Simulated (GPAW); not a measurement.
# Eigenchannels: one Pd atom in a Ge chain

The transmission of one Pd atom in a Ge chain is taken apart here into eigenchannels, independent ways through the junction (PBE in GPAW, DZP basis). They are numbered by size at each energy, so that one number can stand for different waves at different energies. The atoms stand where they were built, without relaxation. Both spins are treated alike.

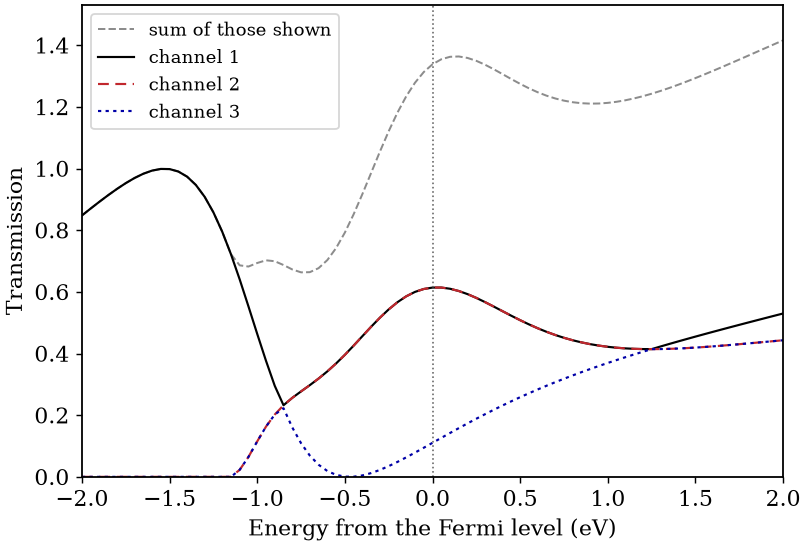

At the Fermi level channel 1, channel 2 and channel 3 pass 0.61, 0.61 and 0.11 of an electron wave for each spin. In this window channel 2 passes more than a tenth only from −1.00 eV on. The leads are straight, evenly spaced chains, which a free chain of such atoms needn't be.

Unless a measurement is named, the values are calculated.

Measured cost: 38 s on 1 thread of Intel Xeon Platinum 8488C (Sapphire Rapids), shared host (GPAW, transmission, PBE, LCAO, Ge10Pd, 11 atoms, k-mesh 1×1×3, basis dzp, transverse mesh 1×1).
